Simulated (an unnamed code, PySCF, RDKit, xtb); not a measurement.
**C3H7K: a search for the lowest isomer**

Given the formula C3H7K and nothing else, which arrangement of the atoms is the most stable in the gas at 298.15 K, and what are its properties?

The funnel: GFN2-xTB relaxations, single points with a density functional, relaxations at PBE0-D3(BJ)/def2-SVP, harmonic vibrations, and a last energy at a higher level. All values are calculated.

7 further runs of the same task are left out: 1 that didn't finish, 6 set aside as unsound or not needed.

## (1) Candidates

A program enumerates the bonding patterns with one Lewis structure each (two rings at most, one unusual centre or charged pair), with their diastereomers. O–O, O–halogen and N–halogen bonds and N–N–N chains are not drawn. That gives 4 candidates.

```
label            SMILES     spin
 c082  [CH2+][K-][CH2]C  singlet
 c517        CC[CH2][K]  singlet
 c669   C[CH+][K-][CH3]  singlet
 c708       C[CH](C)[K]  singlet
```

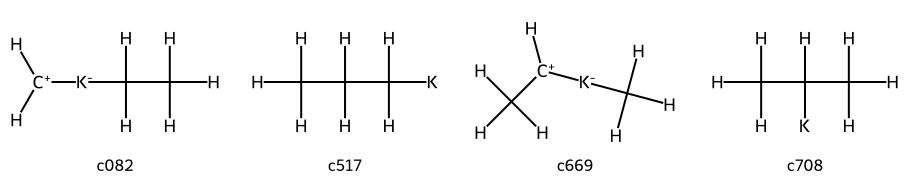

Structural formulas of the candidates.

Candidates are built by distance geometry, with a force field where one applies, in up to four conformers (letters a to d). 16 starts with atoms placed at random are added, to find patterns that the rules miss.

## (2) Cheap relaxation of all starts

All 21 starts are relaxed the same way. One of them, c062 (atoms placed at random), in full:

Contents of start.xyz:

```xyz
11
c062
C     -0.575320     0.427110    -1.833870
C     -1.228840     0.927460     0.436150
C      1.333100     0.724410     1.334350
K      1.165720    -1.823820     0.910520
H      0.423860     1.408980     1.136400
H      0.816200    -0.146280    -1.327670
H     -2.030590     0.445550     1.410230
H      0.172620    -1.188490    -0.823830
H     -1.348660     0.698600    -1.053470
H     -0.702780     0.110050     0.868990
H     -1.036890     1.896040     0.838360
```

Started as:

```
$ xtb start.xyz --gfn 2 --opt
```

The log of the run, shortened:

```text
* xtb version 6.7.1
[...]
          :  # basis functions                  23          :
[...]
          :  # electrons                        20          :
[...]
          :  Hamiltonian                  GFN2-xTB          :
[...]
          :  net charge                          0          :
          :  unpaired electrons                  0          :
[...]
   *** convergence criteria satisfied after 26 iterations ***
[...]
   *** GEOMETRY OPTIMIZATION CONVERGED AFTER 34 ITERATIONS ***
[...]
   *** convergence criteria satisfied after 4 iterations ***
[...]
         ::                     SUMMARY                     ::
         :::::::::::::::::::::::::::::::::::::::::::::::::::::
         :: total energy              -9.966385458803 Eh    ::
         :: gradient norm              0.000272237886 Eh/a0 ::
         :: HOMO-LUMO gap              0.074599203986 eV    ::
         ::.................................................::
         :: SCC energy               -10.096120157815 Eh    ::
         :: -> isotropic ES            0.018757584484 Eh    ::
         :: -> anisotropic ES          0.002330722963 Eh    ::
         :: -> anisotropic XC          0.009879589785 Eh    ::
         :: -> dispersion             -0.003844862128 Eh    ::
         :: repulsion energy           0.129734699012 Eh    ::
         :: add. restraining           0.000000000000 Eh    ::
         :: total charge              -0.000000000000 e     ::
         :::::::::::::::::::::::::::::::::::::::::::::::::::::
[...]
        10        1.6178           -0.2466030              -6.7104 (HOMO)
        11        0.3822           -0.2438616              -6.6358 (LUMO)
[...]
          | TOTAL ENERGY               -9.966385458803 Eh   |
          | GRADIENT NORM               0.000272237886 Eh/α |
          | HOMO-LUMO GAP               0.074599203986 eV   |
           -------------------------------------------------
[...]
```

## (3) The minima found

19 of the 21 relaxations converged. 19 distinct structures remain:

```
label   start                       SMILES after     spin  energy (kcal/mol)           note
c517a   drawn                         CC[CH2][K]  singlet                0.0               
c708a   drawn                        C[CH](C)[K]  singlet                0.5               
c517b   drawn                         CC[CH2][K]  singlet                0.6               
 c157  random             [CH4].[CH]1[CH][KH]1 ‡  singlet               23.6     fell apart
 c773  random        [CH3][C]1[CH][KH]1.[H][H] ‡  singlet               30.6     fell apart
 c918  random         [CH][C][CH3].[H][H].[KH] ‡  singlet               31.6     fell apart
 c291  random              [CH2][CH2].[CH3][K] ‡  singlet               34.0     fell apart
 c328  random              [CH2][CH2].[CH3][K] ‡  singlet               34.1     fell apart
 c608  random        [CH2][C]([CH3])[K].[H][H] ‡  singlet               39.7     fell apart
 c724  random        [CH2][C]([CH3])[K].[H][H] ‡  singlet               39.8     fell apart
 c243  random          [CH3][CH][CH][K].[H][H] ‡  singlet               40.3     fell apart
 c975  random               [CH3][C][CH3].[KH] ‡  singlet               45.2  loosely bound
 c107  random      [CH]1[CH][CH2]1.[H][H].[KH] ‡  singlet               55.1     fell apart
 c786  random      [CH]1[CH][CH2]1.[H][H].[KH] ‡  singlet               55.5     fell apart
 c574  random      [CH3][C]1[H][KH][C]1.[H][H] ‡  singlet               78.3     fell apart
c669a   drawn                [CH3][CH][K][CH3] ‡  singlet               89.5               
 c221  random  [H][H].[H][H].[K][C]1[CH][CH2]1 ‡  singlet               92.5     fell apart
c082a   drawn               [CH2][K][CH2][CH3] ‡  singlet               99.5               
 c062  random               [CH3][CH3].[CH][K] ‡  singlet              107.5     fell apart
```

‡ marks the bonded skeleton alone, with all bonds drawn single: no Lewis structure was assigned that passes a check against the bond lengths.

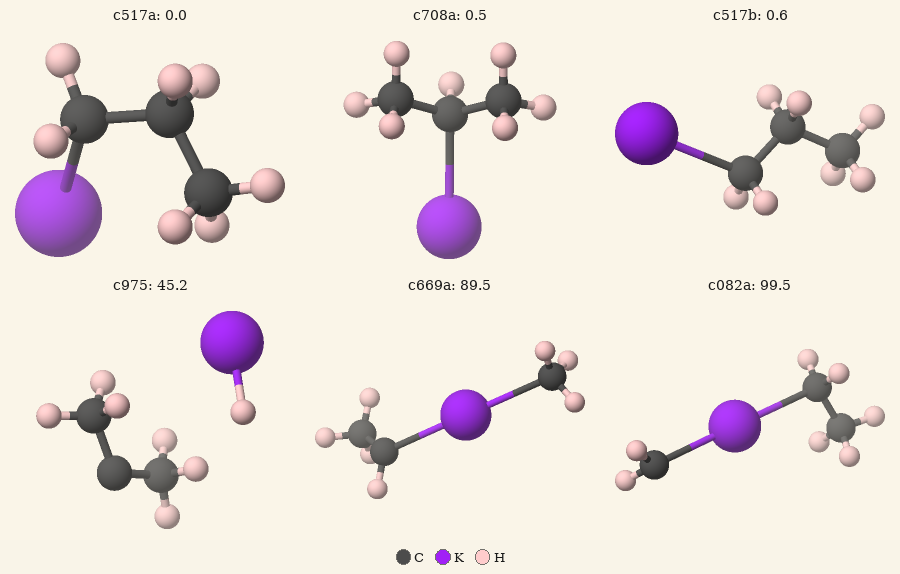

The 6 lowest minima that did not fall apart, with their GFN2-xTB energies in kcal/mol.

## (4) Second filter: single points

A choice of the minima (the low ones first, few conformers of a pattern, up to a cap) and the lowest that fell apart get a single point at r2SCAN-D4/def2-SVP on the tight-binding geometry, and one at HF/STO-3G for comparison. The lowest singlets are also tried as triplets at the same geometry (label ending in t). The first, c517a:

Contents of input.yaml:

```yaml
basis:
  gaussian:
    orbitals: def2-SVP
crystal:
  periodic: [false, false, false]
  atoms:
    - {symbol: C, position_ang: [-1.538704, 1.172409, 0.081121]}
    - {symbol: C, position_ang: [-1.575184, 0.237571, 1.284367]}
    - {symbol: C, position_ang: [-0.206412, -0.259765, 1.712241]}
    - {symbol: K, position_ang: [1.244003, -1.399351, -0.309559]}
    - {symbol: H, position_ang: [-2.527548, 1.579591, -0.123549]}
    - {symbol: H, position_ang: [-0.859952, 2.001750, 0.274084]}
    - {symbol: H, position_ang: [-1.194737, 0.644572, -0.812688]}
    - {symbol: H, position_ang: [-2.052917, 0.793395, 2.108481]}
    - {symbol: H, position_ang: [-2.226100, -0.613093, 1.053880]}
    - {symbol: H, position_ang: [0.355736, 0.583985, 2.130169]}
    - {symbol: H, position_ang: [-0.336052, -0.980398, 2.525856]}
hamiltonian:
  xc: {name: r2SCAN}
  dispersion: d4
scf:
  lower_state_search: "off"
```

Started as:

```
$ dft run input.yaml --threads 2 --pin off --max-ram 4350MiB --events-out events.jsonl --progress --plain --runs-dir runs
```

The log of the run, shortened:

```text
Warning: RAYON_NUM_THREADS=2 ignored (pool sized by the plan → 2); use --threads N
Functional definition: r2SCAN
  name "r2SCAN"
[...]
1156 factors; their error is unknown
[...]
mean field -19541.22387171 eV, -718.1267317679 hartree, gradient 5.0e-6 eV, S^2 0.000000; 0 other end points of the search recorded, 0 dependent functions left out
reference -19541.22389791 eV, -718.1267327309 hartree; 22, 22 occupied and 79, 79 virtual orbitals, 1156 factors
Total energy: -19541.27168932 eV, -718.1284890327 hartree
Checks for a lower state left out: stability, starts, cluster_reference, orbital_swaps, neighbouring_geometries, increment
```

Wall time 6 s (2 threads of AMD EPYC (Zen 3), shared host); peak memory 0.14 GiB.

Relative energies in kcal/mol, each column from its lowest structure that stays in one piece:

```
 label                  SMILES     spin  GFN2-xTB  HF/STO-3G  r2SCAN-D4/def2-SVP
 c517a              CC[CH2][K]  singlet       0.0        0.1                 0.0
 c517b              CC[CH2][K]  singlet       0.6        0.0                 0.7
 c708a             C[CH](C)[K]  singlet       0.5        1.2                 3.0
c708at             C[CH](C)[K]  triplet         –          –                26.6
c517at              CC[CH2][K]  triplet         –          –                30.4
  c157  [CH4].[CH]1[CH][KH]1 ‡  singlet      23.6      109.6                78.9
  c975    [CH3][C][CH3].[KH] ‡  singlet      45.2      135.1               102.6
```

‡ marks the bonded skeleton alone, with all bonds drawn single: no Lewis structure was assigned that passes a check against the bond lengths.

## (5) Refinement at PBE0-D3(BJ)/def2-SVP

3 candidates are relaxed at PBE0-D3(BJ)/def2-SVP (chosen among the lowest in one piece). The first, c517a:

Contents of input.yaml:

```yaml
crystal:
  periodic: [false, false, false]
  atoms:
    - symbol: C
      position_ang: [-1.538704, 1.172409, 0.081121]
    - symbol: C
      position_ang: [-1.575184, 0.237571, 1.284367]
    - symbol: C
      position_ang: [-0.206412, -0.259765, 1.712241]
    - symbol: K
      position_ang: [1.244003, -1.399351, -0.309559]
    - symbol: H
      position_ang: [-2.527548, 1.579591, -0.123549]
    - symbol: H
      position_ang: [-0.859952, 2.001750, 0.274084]
    - symbol: H
      position_ang: [-1.194737, 0.644572, -0.812688]
    - symbol: H
      position_ang: [-2.052917, 0.793395, 2.108481]
    - symbol: H
      position_ang: [-2.226100, -0.613093, 1.053880]
    - symbol: H
      position_ang: [0.355736, 0.583985, 2.130169]
    - symbol: H
      position_ang: [-0.336052, -0.980398, 2.525856]
basis:
  gaussian:
    orbitals: def2-SVP
hamiltonian:
  xc: pbe0
  dispersion: d3bj
scf:
  lower_state_search: off
relax:
  f_tol: 0.003
```

Started as:

```
$ dft run input.yaml --threads 2 --pin off --max-ram 4350MiB --events-out events.jsonl --progress --plain --runs-dir runs
```

The log of the run, shortened:

```text
Warning: RAYON_NUM_THREADS=2 ignored (pool sized by the plan → 2); use --threads N
[...]
Functional definition: PBE0
  name "PBE0"
[...]
1135 factors; integrals over basis functions are off by at most 2.8e-4 eV
[...]
mean field -19535.70759812 eV, -717.9240124528 hartree, gradient 8.4e-6 eV, S^2 0.000000; 0 other end points of the search recorded, 0 dependent functions left out
[...]
Atom 7 at    -2.081627     0.827659     2.105906 Å, force     0.000417    -0.000323    -0.000144 eV/Å
Atom 8 at    -2.255924    -0.595815     1.092113 Å, force    -0.000031    -0.000433    -0.000310 eV/Å
Atom 9 at     0.389007     0.542905     2.172521 Å, force     0.000332     0.000076     0.000243 eV/Å
Atom 10 at    -0.330433    -1.024383     2.551173 Å, force    -0.000014    -0.000606     0.001362 eV/Å
Dipole moment:     0.805966    -0.550498    -1.000930 e Å
Checks for a lower state left out: stability, starts, cluster_reference, orbital_swaps, neighbouring_geometries, increment
```

It took 50 s on 2 threads of AMD EPYC (Zen 3), shared host; peak memory 0.2 GiB.

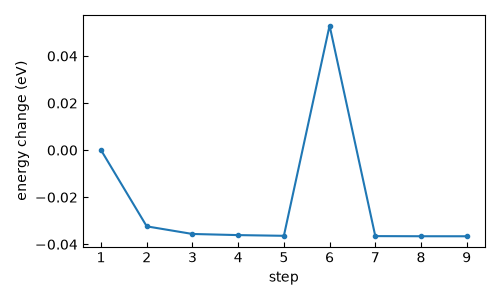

Energy along the run, all evaluated steps.

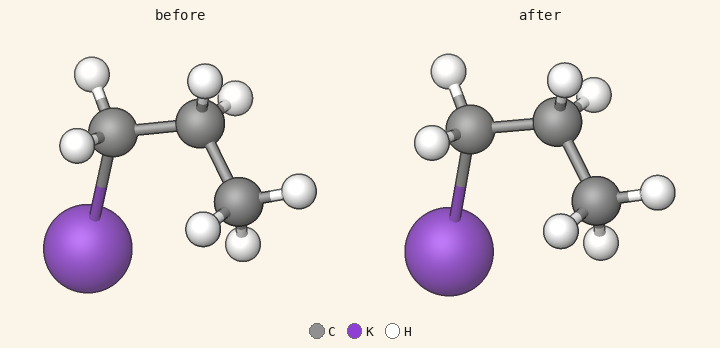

Before and after, at one scale.

After the run. Bond lengths: C1–C2 1.526 Å, C2–C3 1.521 Å, C3–K4 2.722 Å, C1–H5 1.103 Å, C1–H6 1.104 Å, C1–H7 1.108 Å, C2–H8 1.115 Å, C2–H9 1.107 Å, C3–H10 1.109 Å, C3–H11 1.106 Å. Some angles: C1–C2–C3 114.5°, C2–C3–K4 112.1°, C1–C2–H8 106.3°, C1–C2–H9 108.1°, C3–C2–H8 112.7°, C3–C2–H9 110.1°, C2–C1–H5 112.7°, C2–C1–H6 110.9°, C2–C1–H7 111.5°, C2–C3–H10 109.6°.

## (6) After refinement

```
label     spin  r2SCAN-D4/def2-SVP (kcal/mol)  PBE0-D3(BJ)/def2-SVP, relaxed (kcal/mol)  time
c517a  singlet                            0.0                                       0.0  50 s
c517b  singlet                            0.7                                       0.6  25 s
c708a  singlet                            3.0                                       3.0  29 s
```

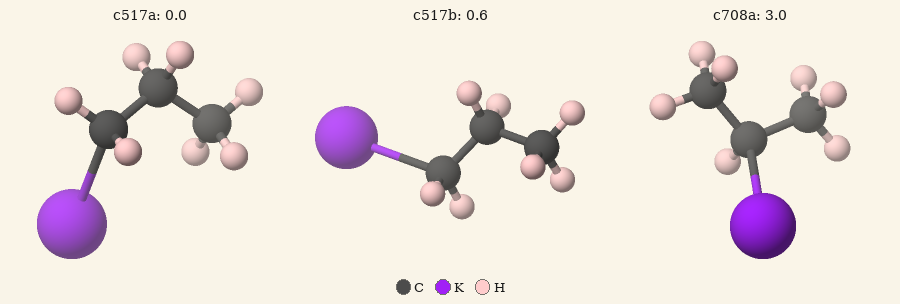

The relaxed structures, with energies at PBE0-D3(BJ)/def2-SVP in kcal/mol.

## (7) Are they minima? Harmonic frequencies

The lowest few in one piece go on as finalists. Harmonic vibrations at PBE0-D3(BJ)/def2-SVP test each finalist and give the zero-point energy and the thermal terms. The first, c517a:

Contents of input.yaml:

```yaml
crystal:
  periodic: [false, false, false]
  atoms:
    - symbol: C
      position_ang: [-1.533516, 1.149993, 0.075614]
    - symbol: C
      position_ang: [-1.569744, 0.246210, 1.304152]
    - symbol: C
      position_ang: [-0.211483, -0.283048, 1.739153]
    - symbol: K
      position_ang: [1.219930, -1.274211, -0.352946]
    - symbol: H
      position_ang: [-2.519445, 1.583575, -0.163809]
    - symbol: H
      position_ang: [-0.830703, 1.987758, 0.224637]
    - symbol: H
      position_ang: [-1.193929, 0.600024, -0.824111]
    - symbol: H
      position_ang: [-2.081627, 0.827659, 2.105906]
    - symbol: H
      position_ang: [-2.255924, -0.595815, 1.092113]
    - symbol: H
      position_ang: [0.389007, 0.542905, 2.172521]
    - symbol: H
      position_ang: [-0.330433, -1.024383, 2.551173]
basis:
  gaussian: {orbitals: def2-SVP}
scf: {lower_state_search: off}
hamiltonian: {xc: {name: PBE0}, dispersion: d3bj}
phonons: {}
```

Started as:

```
$ dft run input.yaml --threads 2 --pin off --max-ram 4350MiB --events-out events.jsonl --progress --plain --runs-dir runs
```

The log of the run, shortened:

```text
Warning: RAYON_NUM_THREADS=2 ignored (pool sized by the plan → 2); use --threads N
[... 2 set-up lines as earlier in the session ...]
[...]
1136 factors; integrals over basis functions are off by at most 2.9e-4 eV
[...]
mean field -19535.74353685 eV, -717.9253331765 hartree, gradient 1.4e-6 eV, S^2 0.000000; 0 other end points of the search recorded, 0 dependent functions left out
[...]
Atom 10 at    -0.330433    -1.024383     2.551173 Å, force    -0.000007    -0.000616     0.001362 eV/Å
Dipole moment:     0.805967    -0.550497    -1.000930 e Å
Vibrations: 58.31 101.66 265.84 287.30 340.50 467.29 777.55 876.66 887.27 952.22 1073.24 1094.25 1199.97 1271.85 1329.58 1377.97 1423.41 1450.27 1460.53 1471.64 2920.58 2999.96 3001.88 3033.24 3070.12 3087.19 3119.23 cm⁻¹, zero-point energy 2.442458 eV
Checks for a lower state left out: stability, starts, cluster_reference, orbital_swaps, neighbouring_geometries, increment
```

Run time: 5.8 min. Hardware: 2 threads of AMD EPYC (Zen 3), shared host; peak memory 0.2 GiB.

## (8) Thermal terms of the finalists

At 298.15 K and 1 atm, ideal gas, rigid rotor and harmonic oscillator:

```
label       SMILES     spin  point group  lowest mode (cm⁻¹)  zero-point (kcal/mol)  G − E (kcal/mol)
c517a   CC[CH2][K]  singlet           C1                  58                   56.3              36.7
c517b   CC[CH2][K]  singlet           Cs                  72                   56.4              37.1
c708a  C[CH](C)[K]  singlet           Cs                  64                   56.1              36.8
```

Chiral structures get −RT ln 2 for their mirror image.

## (9) The final energy

Single points at CCSD(T)/def2-SVP + MP2/def2-TZVPP - MP2/def2-SVP on the refined geometries decide the order.

c517a, CCSD(T)/def2-SVP:

Contents of input.yaml:

```yaml
crystal:
  periodic: [false, false, false]
  atoms:
    - {symbol: C, position_ang: [-1.533516, 1.149993, 0.075614]}
    - {symbol: C, position_ang: [-1.569744, 0.246210, 1.304152]}
    - {symbol: C, position_ang: [-0.211483, -0.283048, 1.739153]}
    - {symbol: K, position_ang: [1.219930, -1.274211, -0.352946]}
    - {symbol: H, position_ang: [-2.519445, 1.583575, -0.163809]}
    - {symbol: H, position_ang: [-0.830703, 1.987758, 0.224637]}
    - {symbol: H, position_ang: [-1.193929, 0.600024, -0.824111]}
    - {symbol: H, position_ang: [-2.081627, 0.827659, 2.105906]}
    - {symbol: H, position_ang: [-2.255924, -0.595815, 1.092113]}
    - {symbol: H, position_ang: [0.389007, 0.542905, 2.172521]}
    - {symbol: H, position_ang: [-0.330433, -1.024383, 2.551173]}
basis:
  gaussian: {orbitals: def2-SVP}
correlation: {method: ccsd_t, frozen_orbitals: {C: 1, K: 5, H: 0}}
```

Started as:

```
$ dft run input.yaml --threads 2 --pin off --max-ram 4350MiB --events-out events.jsonl --progress --plain --runs-dir runs
```

The log of the run, shortened:

```text
Warning: RAYON_NUM_THREADS=2 ignored (pool sized by the plan → 2); use --threads N
Functional definition: HF
  name "HF"
[...]
1035 factors; integrals over basis functions are off by at most 1.2e-3 eV
[...]
mean field -19499.97607118 eV, -716.6109030573 hartree, gradient 9.5e-7 eV, S^2 0.000000; 0 other end points of the search recorded, 0 dependent functions left out
8 core orbitals not correlated: weight in the atoms' cores, before any rotation towards them, 1.000 or more for the frozen orbitals, at most 0.000 for the correlated occupied ones
reference -19499.97607118 eV, -716.6109030573 hartree; 14, 14 occupied and 79, 79 virtual orbitals, 1035 factors
second order -13.61931175 eV of doubles, -0.00000000 eV of singles
cycle   1  -14.48690881 eV  change   -8.7e-1 eV  update   9.3e-2
[...]
cycle  13  -14.94574394 eV  change   -1.3e-5 eV  update   6.2e-6
perturbative correction -0.44051864 eV, -0.0161887614 hartree
Total energy: -19515.36233375 eV, -717.1763377778 hartree
```

Run time: 21 s. Hardware: 2 threads of AMD EPYC (Zen 3), shared host; peak memory 0.45 GiB.

## (10) c517a at MP2/def2-TZVPP

Changes to input.yaml since step 9:

```diff
@@ -15,3 +15,3 @@
 basis:
-  gaussian: {orbitals: def2-SVP}
-correlation: {method: ccsd_t, frozen_orbitals: {C: 1, K: 5, H: 0}}
+  gaussian: {orbitals: def2-TZVPP}
+correlation: {method: mp2, frozen_orbitals: {C: 1, K: 5, H: 0}}
```

Started as:

```
$ dft run input.yaml --threads 2 --pin off --max-ram 4350MiB --events-out events.jsonl --progress --plain --runs-dir runs
```

The log of the run, shortened:

```text
Warning: RAYON_NUM_THREADS=2 ignored (pool sized by the plan → 2); use --threads N
[... 2 set-up lines as earlier in the session ...]
[...]
1421 factors; integrals over basis functions are off by at most 9.7e-4 eV
[...]
mean field -19505.51908541 eV, -716.8146050731 hartree, gradient 5.9e-6 eV, S^2 0.000000; 0 other end points of the search recorded, 0 dependent functions left out
8 core orbitals not correlated: weight in the atoms' cores, before any rotation towards them, 1.000 or more for the frozen orbitals, at most 0.000 for the correlated occupied ones
reference -19505.51908541 eV, -716.8146050731 hartree; 14, 14 occupied and 202, 202 virtual orbitals, 1421 factors
second order -19.48443792 eV of doubles, -0.00000000 eV of singles
Total energy: -19525.00352333 eV, -717.5306449598 hartree
```

Wall time 12 s (2 threads of AMD EPYC (Zen 3), shared host); peak memory 0.53 GiB.

## (11) c517b at CCSD(T)/def2-SVP

Contents of input.yaml:

```yaml
crystal:
  periodic: [false, false, false]
  atoms:
    - {symbol: C, position_ang: [-0.380830, 2.378496, -0.284523]}
    - {symbol: C, position_ang: [0.529201, 1.187681, 0.028232]}
    - {symbol: C, position_ang: [0.585743, 0.113549, -1.052220]}
    - {symbol: K, position_ang: [2.192280, -1.997300, -0.505343]}
    - {symbol: H, position_ang: [-0.057197, 2.882106, -1.210782]}
    - {symbol: H, position_ang: [-0.392873, 3.132931, 0.523515]}
    - {symbol: H, position_ang: [-1.418575, 2.042327, -0.446980]}
    - {symbol: H, position_ang: [1.544027, 1.582198, 0.235729]}
    - {symbol: H, position_ang: [0.196962, 0.751301, 0.991440]}
    - {symbol: H, position_ang: [-0.438772, -0.264557, -1.249378]}
    - {symbol: H, position_ang: [0.915604, 0.570181, -2.008323]}
basis:
  gaussian: {orbitals: def2-SVP}
correlation: {method: ccsd_t, frozen_orbitals: {C: 1, K: 5, H: 0}}
```

Started as:

```
$ dft run input.yaml --threads 2 --pin off --max-ram 4350MiB --events-out events.jsonl --progress --plain --runs-dir runs
```

The log of the run, shortened:

```text
Warning: RAYON_NUM_THREADS=2 ignored (pool sized by the plan → 2); use --threads N
[... 2 set-up lines as earlier in the session ...]
[...]
1039 factors; integrals over basis functions are off by at most 1.1e-3 eV
[...]
mean field -19499.97725204 eV, -716.6109464531 hartree, gradient 1.0e-6 eV, S^2 0.000000; 0 other end points of the search recorded, 0 dependent functions left out
8 core orbitals not correlated: weight in the atoms' cores, before any rotation towards them, 1.000 or more for the frozen orbitals, at most 0.000 for the correlated occupied ones
reference -19499.97725204 eV, -716.6109464531 hartree; 14, 14 occupied and 79, 79 virtual orbitals, 1039 factors
second order -13.61307433 eV of doubles, -0.00000000 eV of singles
cycle   1  -14.47939707 eV  change   -8.7e-1 eV  update   9.2e-2
[...]
cycle  13  -14.93652445 eV  change   -1.3e-5 eV  update   7.5e-6
perturbative correction -0.43884413 eV, -0.0161272245 hartree
Total energy: -19515.35262062 eV, -717.1759808266 hartree
```

Wall time 24 s (2 threads of AMD EPYC (Zen 3), shared host); peak memory 0.45 GiB.

(Part 1 of 2 ends here.)
